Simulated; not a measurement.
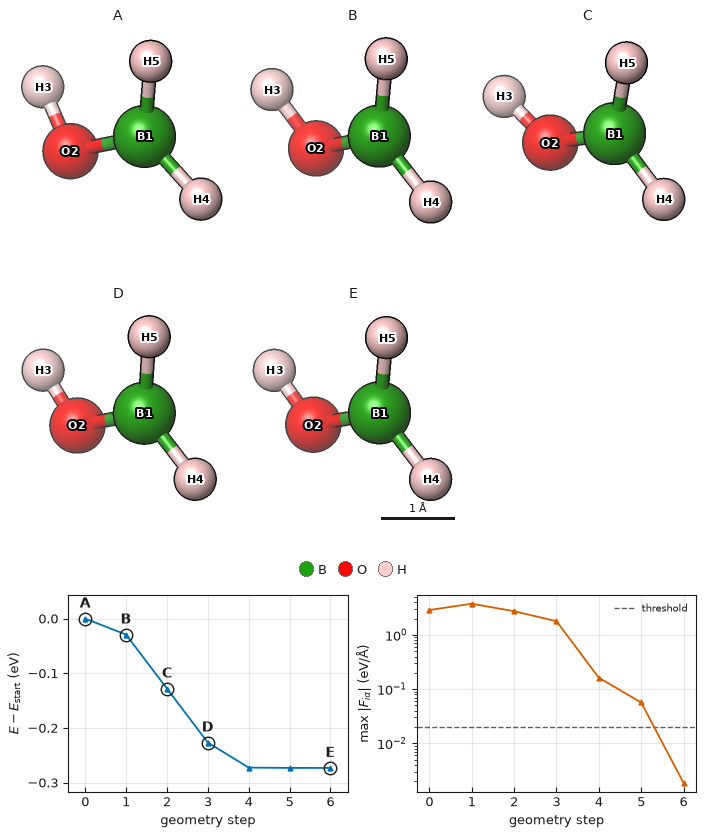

Frames of a relaxation of BH3O, marked on the history of the run. The picture is a ball-and-stick view, seen from a free direction.

The run prepares the start of a later molecular dynamics calculation, from a guessed geometry.

Theory: RHF/def2-TZVP. Set-up: no spin polarisation; force threshold 0.02 eV/Å; at most 40 steps.

Q: What happens along the run?

A: Over 6 geometry steps the energy falls by 0.273 eV. Largest force component: 2.9 eV/Å at the start, 0.0019 eV/Å at the end. O2 moves most after the best rigid fit: 0.13 Å. Largest moves by element: O 0.13 Å, H 0.11 Å, B 0.03 Å. Some distances before and after: B1–O2 1.410 → 1.341 Å, O2–H3 1.010 → 0.941 Å, B1–H5 1.190 → 1.196 Å. Bond angles that change, for instance: B1–O2–H3 109.5° → 115.1°, O2–B1–H4 120.0° → 117.7°. From step 0 to 1: O2 moves most (0.19 Å), energy −0.029 eV. From step 1 to 2: H3 moves most (0.20 Å), energy −0.099 eV. From step 2 to 3: H3 moves most (0.20 Å), energy −0.099 eV. From step 3 to 6: H3 moves most (0.07 Å), energy −0.046 eV.

Limits of the set-up: Hartree-Fock leaves out electron correlation.

The run behind this (5 atoms in its input) took 3.8 s of wall time on one thread of Intel Xeon Platinum 8259CL (Skylake/Cascade Lake), with a peak memory of 0.12 GiB. The command was `dft run input.yaml --threads 1 --pin off --max-ram 2048MiB --backend cpu --events-out ev --progress --plain --runs-dir out`. The host was shared, and the program was a development build.
